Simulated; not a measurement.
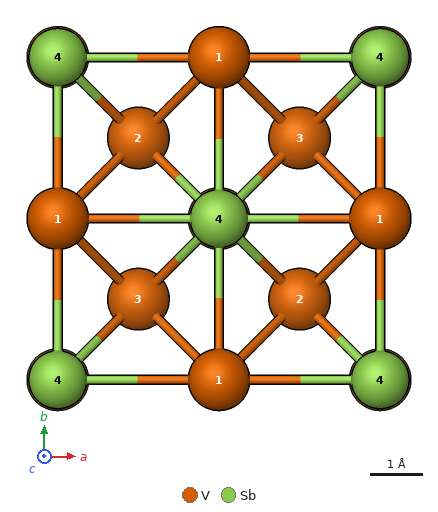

Starting structure of crystalline V₃Sb (built on the BiF3 (D0_3)_225 type) (coarse preliminary run). A ball-and-stick model of the conventional cell (4 times the calculation's cell), seen along the c axis. Lengths and directions refer to the drawn axes.

Case: BiF3 (D0_3) type (Fm-3m, No. 225).

Theory: DFT PBE, scalar-relativistic, plane waves, PAW.

Input file:
```yaml
crystal:
  lattice:
    - [0.0, 3.1571388356, 3.1571388356]
    - [3.1571388356, 0.0, 3.1571388356]
    - [3.1571388356, 3.1571388356, 0.0]
  atoms:
    - { symbol: V, position: [0.5, 0.5, 0.5], spin: -0.68 }
    - { symbol: V, position: [0.25, 0.25, 0.25], spin: 1.33 }
    - { symbol: V, position: [0.75, 0.75, 0.75], spin: 1.33 }
    - { symbol: Sb, position: [0.0, 0.0, 0.0] }
basis:
  ecutwfc: 420
kpoints:
  mp_grid: { grid: [6, 6, 6] }
hamiltonian:
  xc: pbe
scf:
  occupations: { method: gaussian, width: 0.1 }
  lower_state_search: "off"
output:
  forces: true
  stress: true
  eigenvalues: true
  populations: true
magnetization:
  spin_polarized: true
relax:
  adjacent_minimum: "off"
  f_tol: 0.04
  max_steps: 70
  cell: { stress_tol: 0.4 }
```

Command:
```bash
dft run input.yaml --threads 1 --pin off --max-ram 2560MiB --backend cpu --events-out ev --progress --plain --runs-dir out
```

### Where does the relaxation end?

No atom moves by more than 0.005 Å relative to the cell. Cell: a = b = c 6.314 → 6.256 Å (−0.9 %). Volume −2.7 %. Near-neighbour distances that change, for instance: V1–Sb4 3.157 → 3.128 Å, V2–Sb4 2.734 → 2.709 Å, V1–V2 2.734 → 2.709 Å. The space group stays Fm-3m (No. 225). The energy falls by 6.0 meV per atom in 2 accepted moves (3 points after the start). All forces vanish by symmetry, so only the cell relaxes. Pressure: −4.13 GPa at the start and −0.23 GPa at the end. The SCF was repeated once at an unchanged geometry on a basis and grid sized afresh for the cell, which shifted the energy by 0.2 meV per atom at most. Cost: 24 s on 1 thread of Arm Neoverse V1, on a shared host, peak memory 0.38 GiB.

The structure at the end:

```
CELL_PARAMETERS angstrom
0.00000 3.12811 3.12811
3.12811 0.00000 3.12811
3.12811 3.12811 0.00000
ATOMIC_POSITIONS crystal
V 0.50000 0.50000 0.50000
V 0.25000 0.25000 0.25000
V 0.75000 0.75000 0.75000
Sb 0.00000 0.00000 0.00000
```

The end point in the same view:

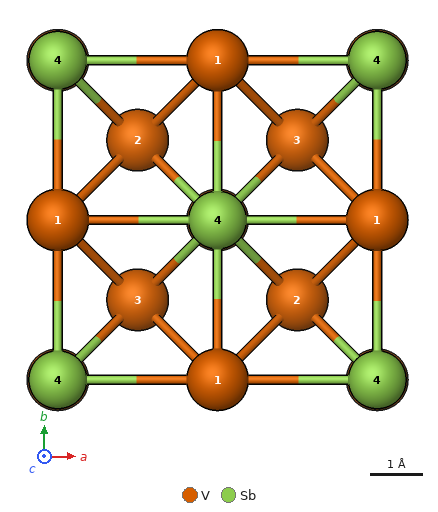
